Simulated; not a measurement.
H4O3Si···H2

Input

```
crystal:
  periodic: [false, false, false]
  atoms:
    - { symbol: Si, position_ang: [-0.069867, -0.565456, -0.192297] }
    - { symbol: H, position_ang: [1.042504, 0.744462, 1.851061] }
    - { symbol: H, position_ang: [1.202145, -0.042825, -0.713702] }
    - { symbol: O, position_ang: [-1.040531, 0.60734, 0.445268] }
    - { symbol: H, position_ang: [-1.880296, 0.704224, -0.015759] }
    - { symbol: O, position_ang: [-1.010276, -1.214886, -1.398816] }
    - { symbol: H, position_ang: [-0.6825, -2.006607, -1.833135] }
    - { symbol: O, position_ang: [0.372255, -1.718842, 0.927813] }
    - { symbol: H, position_ang: [-0.325266, -2.033687, 1.512397] }
    - { symbol: H, position_ang: [1.219832, 0.057075, 1.95247] }
basis:
  gaussian: { orbitals: def2-SVP }
hamiltonian:
  xc: r2scanh
  dispersion: d4
relax:
  f_tol: 0.03
  max_steps: 50
output:
  orbitals: {}
```

Command:

```sh
dft run input.yaml --threads 2 --pin off --max-ram 3072MiB --backend cpu --events-out ev --progress --plain --runs-dir out
```

The fields are those of the run's last geometry, not of the input's.

The calculation used RKS r2SCANh-D4/def2-SVP.

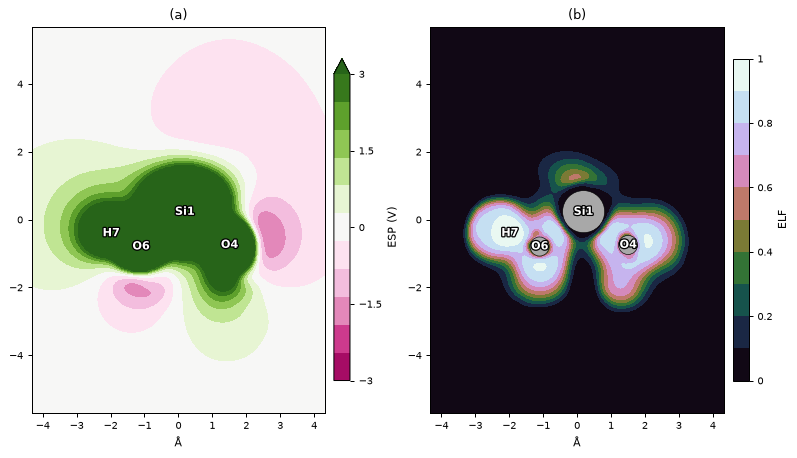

Figure 1. (a) molecular electrostatic potential; (b) electron localisation function on the plane of atoms Si1, O6 and H7. Grey discs cover the atomic cores in the ELF map.

Q: Read the bonding off the picture.

A:
- The section cuts through Si, O and H sites.
- Si–O (1.65 Å): the ELF peaks at about 0.85 between the atoms, as expected for a shared but strongly polarised pair.
- O–H (0.96 Å): the ELF climbs to about 1 towards the hydrogen, as it does in any bond to H (a covalent bond by its length).
- The ELF also peaks beside O6 and O4, away from the bonds: lone-pair regions.
- Outside the dense part of the complex the potential is most negative (−1.9 V) near O4.

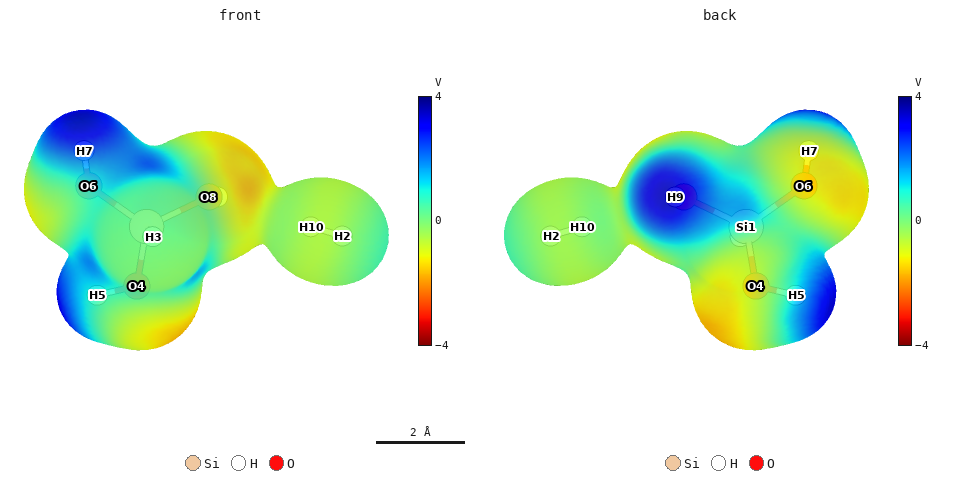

Figure 2. The molecular electrostatic potential painted on the density surface at 0.004 e/bohr³, seen from the front and from behind; the colour scale runs from red (negative) to blue (positive).

Q: Which sites attract a positive test charge, and which a negative one?

A: A positive charge is drawn to the negative regions and a negative charge to the positive ones. The most negative region (about −1.7 V) lies over O4, the most positive (about +3.4 V) over H5, H7 and H9. O4 is a likely acceptor of a hydrogen bond.

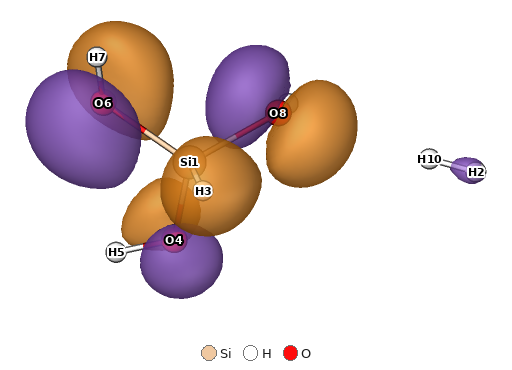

Figure 3. The HOMO−1 at ±0.1 Å⁻³ᐟ² (orange and purple are the two phases), seen at a tilt.

Q: Describe this orbital and give its energy.

A: Its weight (Hirshfeld) is mainly on O6 (about 45 %), O8 (about 30 %) and O4 (about 10 %); largely a combination of lone pairs on O6, O8 and O4. Its energy is −8.35 eV.

Timing: the r2SCANh-D4/def2-SVP relaxation behind this (10 atoms in its input) took 50 s of wall time on 2 threads of Arm Neoverse V2, with a peak memory of 0.19 GiB. The host was shared, so the time is rough. The program was a development build.
